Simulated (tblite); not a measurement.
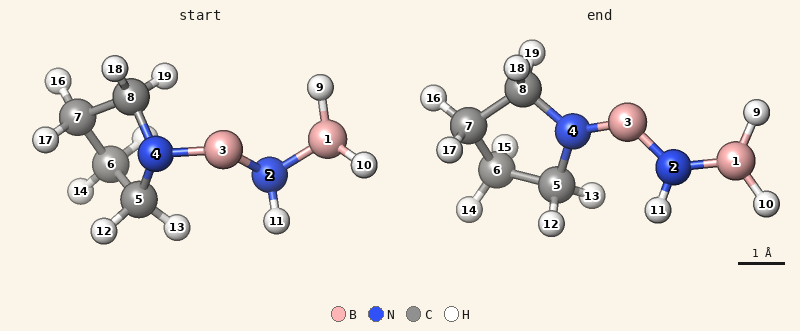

The structure of C4H11B2N2 (multiplicity 2) before (left) and after (right) a relaxation, at one scale.

Style: ball-and-stick. Shown at a tilt.

Method: tblite, GFN2-xTB geometry optimisation, gas phase. 

**Summarise the run.**

Over 170 geometry steps the energy falls by 2.407 eV. The atom that moves furthest after the best rigid fit is H13 (1.18 Å). By element the largest moves are H 1.18 Å, N 0.91 Å, B 0.77 Å, C 0.71 Å. Some distances before and after: B1–N2 1.538 → 1.395 Å, B3–N4 1.520 → 1.383 Å, N2–B3 1.510 → 1.434 Å, N4–C5 1.442 → 1.471 Å. Bond angles that change, for instance: B1–N2–B3 104.9° → 129.8°, B3–N4–C8 111.2° → 125.4°, B3–N4–C5 113.1° → 125.3°. Cost: 0.9 s on 1 thread of Arm Neoverse V2, with other jobs on the host.
